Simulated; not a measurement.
# GeCl2 (model cell, started as rutile): from the cell to its phonons, part 2 of 2

Task: relax GeCl2 (model cell, started as rutile), then find its harmonic phonons.

DFT r2SCAN, scalar-relativistic, plane waves, PAW.

So far. Step 3 (Tight relaxation): The largest force component left is 0.22 meV/Å and the pressure is 0.002 GPa, within the tolerances set. The cell now holds 26.27 Å³/atom. The relaxed cell has a = 6.321, c = 3.945 Å (conventional setting).

The structure was built from a prototype and need not be the compound's stable phase.

### 4. Linear response at the zone centre

The zone centre comes first: it holds the modes that light can see, as far as symmetry allows. The response to a homogeneous field gives the Born charges and the dielectric tensor.

input.yaml

```yaml
crystal:
  lattice:
    - [6.3207850091, 0.0, 0.0]
    - [0.0, 6.3207850091, 0.0]
    - [0.0, 0.0, 3.9452370847]
  atoms:
    - { symbol: Ge, position: [0.0, 0.0, 0.0] }
    - { symbol: Ge, position: [0.5, 0.5, 0.5] }
    - { symbol: Cl, position: [0.2986439101, 0.2986439101, 0.0] }
    - { symbol: Cl, position: [0.7013560899, 0.7013560899, 0.0] }
    - { symbol: Cl, position: [0.7986439101, 0.2013560899, 0.5] }
    - { symbol: Cl, position: [0.2013560899, 0.7986439101, 0.5] }
kpoints:
  mp_grid: { grid: [4, 4, 8] }
hamiltonian:
  xc: r2scan
scf:
  occupations: { method: fixed }
output:
  eigenvalues: true
phonons:
  method: dfpt
  dielectric: true
  rigid_motions: translations
```

Command:

```console
$ dft run input.yaml --threads 8 --pin off --max-ram 14336MiB --backend cpu --events-out ev --progress --plain --runs-dir out
```

Numbers of over 12 decimals in the logs are rounded to 6 here.

Log:

```text
[...]
Crystal: 6 atoms, lattice volume = 157.621 Å³
Basis set: ecut = 500 eV, 4059 PW (Γ), exchange–correlation on 240×240×150 points (125 copies of the dense FFT grid, shifted against one another)
Bands: 34, of which v1, the nominal top of the filled ones, is band 28 counted from 1 (27 counted from 0)
Symmetry: 16 space group operations
k-points: 68 of 128 (irreducible under 1 space group operation, time reversal used)
[...]
SCF iter   1: F=—  HF=-12944.699734 eV  |F-HF|=—  |Δ(HF+E_count)|=         —  Δρ=4.69e-3  dr2=1.73e-2  dr2_τ=7.53e-3  ethr=1.77e-3  ⟨swp⟩=5.0  Hψ=8247  notcnv=0  defer=263
[...]
SCF iter   9: F=-12944.716356 eV  HF=-12944.716356 eV  |F-HF|=1.09e-11  |Δ(HF+E_count)|=  6.11e-10  Δρ=8.68e-8  dr2=1.53e-11  dr2_τ=8.31e-13  ethr=1.00e-12  ⟨swp⟩=12.5  Hψ=13739  notcnv=0
SCF 1 converged in 9 iterations: F = -12944.716356 eV  dr2 = 1.53e-11
[...]
DFPT response loops at Γ: preconditioner auto → Resta (q_TF=auto, 2.296 Å⁻¹)  ε∞=5.2 (no band partly filled); β = 1.00, the filter's whole step (`scf.mixing.beta` (0.50) is not read by the response loops at its default; to damp them type it under 1.00, their step now; it binds the ground state too); Broyden in place of MSR1
── the response to a field inside a basis, on 4×4×8 k-points: an SCF that follows is theirs, and a resumed run solves both again ──
Bands: 29, of which v1, the nominal top of the filled ones, is band 28 counted from 1 (27 counted from 0)
k-points: 12 of 128
[...]
Eigensolver: Dense (12 Hₖ)
SCF iter   1: F=—  HF=-12944.614633 eV  |F-HF|=—  |Δ(HF+E_count)|=         —  Δρ=4.31e-4  dr2=7.17e-5  dr2_τ=4.45e-5  ethr=1.00e-1
[...]
SCF iter   5: F=-12944.614817 eV  HF=-12944.614817 eV  |F-HF|=1.85e-8  |Δ(HF+E_count)|=   9.12e-8  Δρ=3.33e-6  dr2=2.80e-8  dr2_τ=8.72e-10  ethr=2.56e-10
SCF 1 converged in 5 iterations: F = -12944.614817 eV  dr2 = 2.80e-8
[...]
WARN: field response: ε∞ stands inside a basis, on 4×4×8 points; the force constants stand on the 4×4×8 k-mesh, whose period is 12.92 times the interband length at k = (0.0000, -0.5000, -0.5000), direct gap 2.934 eV, under 14: take them and everything formed from them as unconverged, and compare with a denser kpoints.mp_grid
SCF converged after 9 iterations
Free energy (F): -12944.716356 eV
[...]
Internal energy: -12944.716356 eV  (E = F + TS)
E sigma→0 (E₀):  -12944.716356 eV
Fermi energy:    3.298500 eV
[...]
--- Band table (eV; the first three rows and the last of 68) ---
  k-point 0: bands = [... 24 lower, 1.2201, 1.2201, 1.6245, 3.1542, 5.6757, 5.6757, 6.3360, 8.2225, ... 2 higher]
  k-point 1: bands = [... 24 lower, 1.2006, 1.2006, 1.5628, 3.2864, 6.0615, 6.0615, 6.3477, 8.2420, ... 2 higher]
  k-point 2: bands = [... 24 lower, 1.0870, 1.3776, 1.5784, 3.2985, 6.5984, 6.8032, 6.8032, 8.2779, ... 2 higher]
  k-point 67: bands = [... 24 lower, 1.0435, 1.0435, 1.7832, 1.7832, 7.4029, 7.4029, 7.6137, 7.6137, ... 2 higher]
--- Phonons (Γ-DFPT): 4 representative perturbations + reference, on 68 of 128 k-points (Σ response iterations 29) ---
  k mesh reduced under 1 symmetry operation, with k and −k counted as one. Each operation leaves every solved perturbation unchanged. A smaller set is not considered because the functional reads the kinetic-energy density
  ASR residual: 1.341e-4 → 0.000e0 eV/Å²; symmetrization residual: 2.435e-5 eV/Å²
  ASR residual per site (eV/Å²): 1.34e-4 1.34e-4 2.03e-5 2.03e-5 2.03e-5 2.03e-5
  Γ frequencies (cm⁻¹): -100.87 -100.87 -98.53 -19.14 0.00 0.00 0.00 16.50 70.51 77.90 77.90 106.97 150.37 150.37 177.68 177.68 199.12 246.93
  ε∞ (high-frequency dielectric tensor):
        5.507502     0.000000     0.000000
        0.000000     5.507502     0.000000
        0.000000     0.000000     5.178231
  softest optical mode at Γ: -100.87 cm⁻¹; the repairs (sum rule, projections) moved no ω² at Γ by more than (1.97 cm⁻¹)²
  Born effective charges Z* (e; rows j = field, columns β = displacement):
    site 0:
         4.03854    0.71436    0.00000
         0.71436    4.03854    0.00000
         0.00000    0.00000    4.19718
    site 1:
         4.03854   -0.71436    0.00000
        -0.71436    4.03854    0.00000
         0.00000    0.00000    4.19718
    site 2:
        -2.01927   -1.74814    0.00000
        -1.74814   -2.01927    0.00000
         0.00000    0.00000   -2.09859
    site 3:
        -2.01927   -1.74814    0.00000
        -1.74814   -2.01927    0.00000
         0.00000    0.00000   -2.09859
    site 4:
        -2.01927    1.74814    0.00000
         1.74814   -2.01927    0.00000
         0.00000    0.00000   -2.09859
    site 5:
        -2.01927    1.74814    0.00000
         1.74814   -2.01927    0.00000
         0.00000    0.00000   -2.09859
  Z* charge neutrality: 4.620e-3 e pre-enforcement
  solved inside a basis spanned on kpoints, on 4×4×8 k-points, its susceptibility summed on 8×8×12: ε∞ is read to err by 2.1e-2, Z* by 2.5e-2 e (field_mesh: kpoints solves on kpoints); Z* is corrected for what the basis lacks
  optical modes at Γ without the LO–TO term, one row a degenerate level:
      ω (cm⁻¹)  modes    IR ((D/Å)²/amu)
       -100.87      2            53.9375
        -98.53      1             0.0000
        -19.14      1             0.0000
         16.50      1            22.6563
         70.51      1             0.0000
         77.90      2             1.9324
        106.97      1             0.0000
        150.37      2             0.0000
        177.68      2             2.6411
        199.12      1             0.0000
        246.93      1             0.0000
  optical modes at Γ + LO–TO along q̂ = [1.0000, 0.0000, 0.0000]:
      ω (cm⁻¹)  modes    IR ((D/Å)²/amu)
       -100.87      1            26.9688
        -98.53      1             0.0000
        -19.14      1             0.0000
         16.50      1            22.6563
         70.51      1             0.0000
         72.90      1             0.0910
         77.90      1             0.9662
        106.97      1             0.0000
[...]
optical modes at Γ + LO–TO along q̂ = [0.0000, 1.0000, 0.0000]:
      ω (cm⁻¹)  modes    IR ((D/Å)²/amu)
[...]
257.39      1            27.6924
  optical modes at Γ + LO–TO along q̂ = [0.0000, 0.0000, 1.0000]:
      ω (cm⁻¹)  modes    IR ((D/Å)²/amu)
       -100.87      2            53.9375
        -98.53      1             0.0000
        -19.14      1             0.0000
         70.51      1             0.0000
         77.90      2             1.9324
        106.97      1             0.0000
        150.37      2             0.0000
        177.68      2             2.6411
        199.12      1             0.0000
        243.88      1            22.6563
        246.93      1             0.0000
```

Wall time 4.4 min (8 threads of Arm Neoverse N1, shared host); peak memory 3.9 GiB.

In the SCF lines HF is the Harris–Foulkes energy and dr2 the Hartree energy of the density residual, in eV; the loop may stop once dr2 is under the threshold and the program's other checks hold. Hψ counts applications of the Hamiltonian.

Numbers from this step:

```yaml
sum_rule_residual_before_enforcement: 1.34e-4 eV/Å²
miss_of_the_charge_sum_rule: 0.004620 e
estimated_error_of_the_dielectric_tensor: 0.02094
estimated_error_of_the_born_charges: 0.02502 e
point_group: 4/mmm
highest_optical_mode_at_the_zone_centre_no_lo_to_term: 246.9 cm⁻¹
lowest_optical_zone_centre_mode: -100.9 cm⁻¹
mean_high_frequency_dielectric_constant: 5.398
largest_born_charge_third_of_the_trace: 4.091 e
top_of_the_zone_centre_spectrum_with_the_field: 257.4 cm⁻¹
```

Without the LO-TO term. Patterns of degenerate modes are one choice out of their space. Modes at Γ, with each element's share of the kinetic energy (negative means imaginary):

| mode | frequency (cm⁻¹) | symmetry | Ge % | Cl % |
| --- | --- | --- | --- | --- |
| 1 | -100.9 | Eu | 36 | 64 |
| 2 | -100.9 | Eu | 36 | 64 |
| 3 | -98.5 | B1u | 66 | 34 |
| 4 | -19.1 | B1g | 0 | 100 |
| 5 | 0.0 | acoustic | 51 | 49 |
| 6 | 0.0 | acoustic | 51 | 49 |
| 7 | 0.0 | acoustic | 51 | 49 |
| 8 | 16.5 | A2u | 49 | 51 |
| 9 | 70.5 | B1u | 34 | 66 |
| 10 | 77.9 | Eu | 23 | 77 |
| 11 | 77.9 | Eu | 23 | 77 |
| 12 | 107.0 | A2g | 0 | 100 |
| 13 | 150.4 | Eg | 0 | 100 |
| 14 | 150.4 | Eg | 0 | 100 |
| 15 | 177.7 | Eu | 91 | 9 |
| 16 | 177.7 | Eu | 91 | 9 |
| 17 | 199.1 | A1g | 0 | 100 |
| 18 | 246.9 | B2g | 0 | 100 |

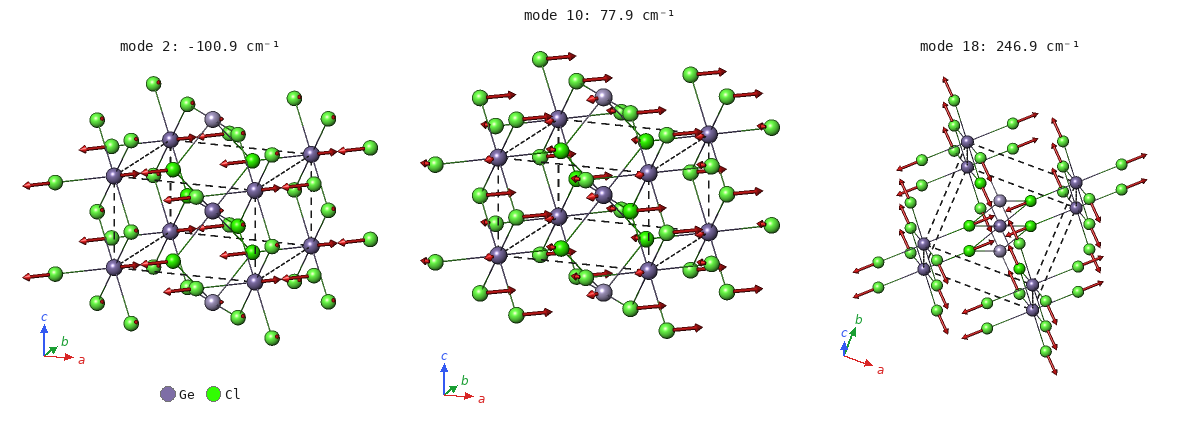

Displacement patterns of modes 2, 10 and 18 at Γ; arrows are exaggerated. Some periodic images of atoms are drawn too.

Optical modes at the zone centre, without and with the macroscopic field of the longitudinal modes; each column is sorted by frequency, so a row need not hold one and the same mode. Modes with and without the field, by row:

| rank among optical modes | no field (cm⁻¹) | q along (1, 0, 0) (cm⁻¹) | q along (0, 0, 1) (cm⁻¹) |
| --- | --- | --- | --- |
| 1 | -100.9 | -100.9 | -100.9 |
| 2 | -100.9 | -98.5 | -100.9 |
| 3 | -98.5 | -19.1 | -98.5 |
| 4 | -19.1 | 16.5 | -19.1 |
| 5 | 16.5 | 70.5 | 70.5 |
| 6 | 70.5 | 72.9 | 77.9 |
| 7 | 77.9 | 77.9 | 77.9 |
| 8 | 77.9 | 107 | 107 |
| 9 | 107 | 150.4 | 150.4 |
| 10 | 150.4 | 150.4 | 150.4 |
| 11 | 150.4 | 166.7 | 177.7 |
| 12 | 177.7 | 177.7 | 177.7 |
| 13 | 177.7 | 199.1 | 199.1 |
| 14 | 199.1 | 246.9 | 243.9 |
| 15 | 246.9 | 257.4 | 246.9 |

Born charge (rows field, columns displacement) (e), principal values of the symmetric part by kind of site:

| atom | atoms with these values | low | middle | high | mean |
| --- | --- | --- | --- | --- | --- |
| Ge1 | 2 | 3.32 | 4.20 | 4.75 | 4.09 |
| Cl3 | 4 | -3.77 | -2.10 | -0.27 | -2.05 |

In full for Cl3:

```
-2.02 -1.75  0.00
-1.75 -2.02  0.00
 0.00  0.00 -2.10
```

High-frequency dielectric tensor:

```
5.51 0.00 0.00
0.00 5.51 0.00
0.00 0.00 5.18
```

Transverse modes; imaginary modes are left out. Infrared lines, with heights relative to the strongest:

| position (cm⁻¹) | label | relative intensity |
| --- | --- | --- |
| 16 | A2u | 100 |
| 70 | B1u | 0.0 |
| 78 | Eu | 8.5 |
| 107 | A2g | 0.0 |
| 150 | Eg | 0.0 |
| 178 | Eu | 12 |
| 199 | A1g | 0.0 |
| 247 | B2g | 0.0 |

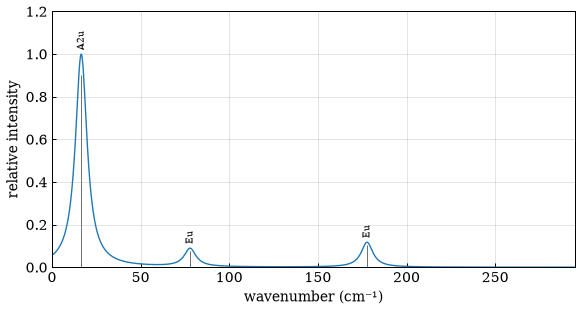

The infrared spectrum, broadened with Lorentzians of width 8 cm⁻¹; bars mark the lines.

Before it was imposed, the acoustic sum rule was missed by 1.3e-4 eV/Å² and the charge sum rule by 0.0046 e. Small misses are needed for a sound result but don't prove that mesh and cutoff are converged. The lowest optical mode is imaginary, 100.9i cm⁻¹, so the energy falls along it.

The log warns of the k mesh: “the force constants stand on the 4×4×8 k-mesh, whose period is 12.92 times the interband length at k = (0.0000, -0.5000, -0.5000), direct gap 2.934 eV, under 14: take them and everything formed from them as unconverged”.

### 5. Response at finite wavevector

The mesh has a single point along some directions, so zone-edge points there are not solved. Linear response on a 1×1×2 q mesh gives force constants as far as a supercell of that size would, and the tensors from the zone-centre run are typed in so that the long-range dipole term is interpolated apart.

input.yaml, the sections that differ from step 4:

```yaml
phonons:
  method: dfpt
  qmesh: [1, 1, 2]
  temperatures: { t_max: 1000, t_step: 50 }
  qpath:
    path:
      - [[0.0, 0.0, 0.0], [0.0, 0.5, 0.0], [0.5, 0.5, 0.0], [0.0, 0.0, 0.0], [0.0, 0.0, 0.5], [0.0, 0.5, 0.5], [0.5, 0.5, 0.5], [0.0, 0.0, 0.5]]
      - [[0.0, 0.5, 0.0], [0.0, 0.5, 0.5]]
      - [[0.5, 0.5, 0.0], [0.5, 0.5, 0.5]]
    npoints: 10
  non_analytic_term:
    high_frequency_dielectric_tensor: [[5.5075, 0.0, 0.0], [0.0, 5.5075, 0.0], [0.0, 0.0, 5.1782]]
    born_effective_charges:
      - { species: Ge, tensor: [[4.0385, 0.7144, 0.0], [0.7144, 4.0385, 0.0], [0.0, 0.0, 4.1972]] }
      - { species: Ge, tensor: [[4.0385, -0.7144, 0.0], [-0.7144, 4.0385, 0.0], [0.0, 0.0, 4.1972]] }
      - { species: Cl, tensor: [[-2.0193, -1.7481, 0.0], [-1.7481, -2.0193, 0.0], [0.0, 0.0, -2.0986]] }
      - { species: Cl, tensor: [[-2.0193, -1.7481, 0.0], [-1.7481, -2.0193, 0.0], [0.0, 0.0, -2.0986]] }
      - { species: Cl, tensor: [[-2.0193, 1.7481, 0.0], [1.7481, -2.0193, 0.0], [0.0, 0.0, -2.0986]] }
      - { species: Cl, tensor: [[-2.0193, 1.7481, 0.0], [1.7481, -2.0193, 0.0], [0.0, 0.0, -2.0986]] }
    source: "zone-centre run at this cell"
# crystal, kpoints, hamiltonian, scf, output: as in step 4
```

Log:

```text
Warning: phonons: the dynamical matrix that this run interpolates holds no multipole term above the dipole-dipole one, and a site of this crystal is no centre of inversion, so its interpolated transverse optical and acoustic branches and sound speeds can stay off near Gamma, and the density of states and the thermodynamics with them. What a run solves at a wave vector of phonons.qpoints, Gamma apart, where the deck admits one, is free of this, and under fd what a larger phonons.supercell samples
[...]
Crystal: 6 atoms, lattice volume = 157.621 Å³
Basis set: ecut = 500 eV, 4059 PW (Γ), exchange–correlation on 240×240×150 points (125 copies of the dense FFT grid, shifted against one another)
Bands: 34, of which v1, the nominal top of the filled ones, is band 28 counted from 1 (27 counted from 0)
Symmetry: 16 space group operations
k-points: 68 of 128 (irreducible under 1 space group operation, time reversal used)
[...]
SCF iter   1: F=—  HF=-12944.699734 eV  |F-HF|=—  |Δ(HF+E_count)|=         —  Δρ=4.69e-3  dr2=1.73e-2  dr2_τ=7.53e-3  ethr=1.77e-3  ⟨swp⟩=5.0  Hψ=8247  notcnv=0  defer=263
[...]
SCF iter  10: F=-12944.716356 eV  HF=-12944.716356 eV  |F-HF|=0.00e0  |Δ(HF+E_count)|=  1.82e-11  Δρ=1.78e-8  dr2=6.40e-13  dr2_τ=2.72e-14  ethr=1.00e-12  ⟨swp⟩=11.5  Hψ=12102  notcnv=0
SCF 1 converged in 10 iterations: F = -12944.716356 eV  dr2 = 6.40e-13
[...]
NSCF: frozen V_eff on 30 k-points
[...]
SCF converged after 10 iterations
Free energy (F): -12944.716356 eV
[...]
Internal energy: -12944.716356 eV  (E = F + TS)
E sigma→0 (E₀):  -12944.716356 eV
Fermi energy:    3.298500 eV
[...]
--- Band table (eV; the first three rows and the last of 68) ---
  k-point 0: bands = [... 24 lower, 1.2201, 1.2201, 1.6245, 3.1542, 5.6757, 5.6757, 6.3360, 8.2225, ... 2 higher]
  k-point 1: bands = [... 24 lower, 1.2006, 1.2006, 1.5628, 3.2864, 6.0615, 6.0615, 6.3477, 8.2420, ... 2 higher]
  k-point 2: bands = [... 24 lower, 1.0870, 1.3776, 1.5784, 3.2985, 6.5984, 6.8032, 6.8032, 8.2779, ... 2 higher]
  k-point 67: bands = [... 24 lower, 1.0435, 1.0435, 1.7832, 1.7832, 7.4029, 7.4029, 7.6137, 7.6137, ... 2 higher]
[...]
ASR residual: 1.314e-4 → 0.000e0 eV/Å²; symmetrization residual: 2.435e-5 eV/Å²
  ASR residual per site (eV/Å²): 1.31e-4 1.31e-4 1.38e-5 1.38e-5 1.38e-5 1.38e-5
[...]
--- Phonons (arbitrary-q DFPT): 2 irreducible q on the 1×1×2 mesh ---
  q = [0.0000, 0.0000, 0.0000] (star 1, of the zone-centre solve; hermiticity 1.33e-5, symmetrization 3.36e-8): -100.87 -100.87 -98.53 -19.14 0.00 0.00 0.00 16.50 70.51 77.90 77.90 106.97 150.37 150.37 177.68 177.68 199.12 246.93
  q = [0.0000, 0.0000, -0.5000] (star 1, 4 solved perturbations in 170 linear systems a pass and spin channel, the states on 50 of 128 k-point pairs; hermiticity 1.68e-6, symmetrization 1.70e-12): -104.71 -104.71 64.15 64.15 76.17 76.17 79.47 79.47 84.11 84.11 123.56 123.56 136.92 136.92 141.84 141.84 209.56 209.56
  sum rule: each row above includes the acoustic sum rule's correction from the zone centre's row sums; it moved no ω² by more than (0.73 cm⁻¹)²
  mesh force constants: q→R imaginary residual 0.00e0; ASR residual 1.314e-4 → 0.000e0 eV/Å²; symmetrization residual 1.998e-15 eV/Å²
  interpolated dispersion: 94 rows × 18 modes
  density of states and harmonic sums: on the 10×10×16 q-mesh, interpolated from the force constants of a 1×1×2 supercell (with the dipole–dipole term of supplied tensors)
  largest difference from the sums on the solved wave vectors: F 4.05e-1 eV, S 5.71e-4 and C_V 1.65e-4 eV/K
  zero-point energy: 0.110428 eV/cell   skipped modes (ω ≤ 0): 501, of them read as no rigid motion or as one in doubt: 498 (2.582e0 modes/cell left out, lowest -104.71 cm⁻¹)   left out of the sums: 1.44e-1 of the cell's modes: C_V's classical limit lies that fraction below 3 k_B per atom; for a crystal, a wire or a layer, F and S can be off by more, and a phonons.interpolated_qmesh denser along its periods is the remedy for the sampling
```

It took 4.8 min on 8 threads; peak memory 3.6 GiB.

Numbers from this step:

```
sum-rule residual before enforcement                          : 1.31e-4 eV/Å²
lowest mode on the q mesh (acoustic modes at Γ apart)         : -104.7 cm⁻¹
highest frequency at a solved wavevector (no LO-TO term at Γ) : 246.9 cm⁻¹
```

Frequencies (cm⁻¹) solved at each irreducible wavevector; negative means imaginary. Frequencies by wavevector, by row:

| q in reciprocal lattice units | star | mode 1 | mode 2 | mode 3 | mode 4 | mode 16 | mode 17 | mode 18 |
| --- | --- | --- | --- | --- | --- | --- | --- | --- |
| 0 0 0 | 1 | -100.9 | -100.9 | -98.5 | -19.1 | 177.7 | 199.1 | 246.9 |
| 0 0 -0.5 | 1 | -104.7 | -104.7 | 64.2 | 64.2 | 141.8 | 209.6 | 209.6 |

Symmetry leaves 2 wavevectors to solve. The lowest mode among them, the acoustic zeros apart, lies at q = (0, 0, -0.5) and is imaginary, 104.7i cm⁻¹, so the energy falls along it.

### 6. Summary of results

* space group after relaxation (within 0.01 Å): P4_2/mnm
* volume per atom: 26.3 Å³
* gap on the k-mesh: 2.20 eV
* highest optical mode at the zone centre (no LO-TO term): 247 cm⁻¹
* top of the zone-centre spectrum with the field: 257 cm⁻¹
* lowest optical zone-centre mode: -101 cm⁻¹
* mean high-frequency dielectric constant: 5.40
* largest Born charge (third of the trace): 4.09 e
* lowest mode on the q mesh (acoustic modes at Γ apart): -105 cm⁻¹
* imaginary modes on the 1×1×2 q mesh: yes

In words: Modes are clearly imaginary (beyond 10i cm⁻¹) at 2 of the 2 irreducible wavevectors, most at q = (0, 0, -0.5) (104.7i cm⁻¹), so this structure is not a minimum of the energy. Without the field, the optical modes at Γ span -101 to 247 cm⁻¹ (negative means imaginary). The highest mode in this list at Γ, 246.9 cm⁻¹, is mostly motion of Cl (100 % of the kinetic energy). With the macroscopic field of the longitudinal modes the top of the zone-centre spectrum lies at 257 cm⁻¹, against 247 cm⁻¹ without it. Among the real modes, the strongest infrared line is at 16 cm⁻¹. With the field response the log warns that the k mesh is coarse for the force constants too, so the frequencies may not be converged. The q mesh is too sparse to interpolate, so only the solved wavevectors are given. The program warns that the interpolation holds no quadrupole term, so branches close to Γ can be off in this crystal. The starting cell was built on a prototype and not taken from a measurement, so the phase need not exist. These are harmonic frequencies at zero temperature: anharmonic shifts, linewidths and thermal expansion are left out.

[Logs are printed without paths, hosts, clocks, repeated set-up lines and the standing remarks that a program may print on its own settings, such as how far it seeks lower states.]

[Hosts, paths, dates, database ids (printed as entryN), source tags and the programs' standing remarks are cut or masked in the printed files.]
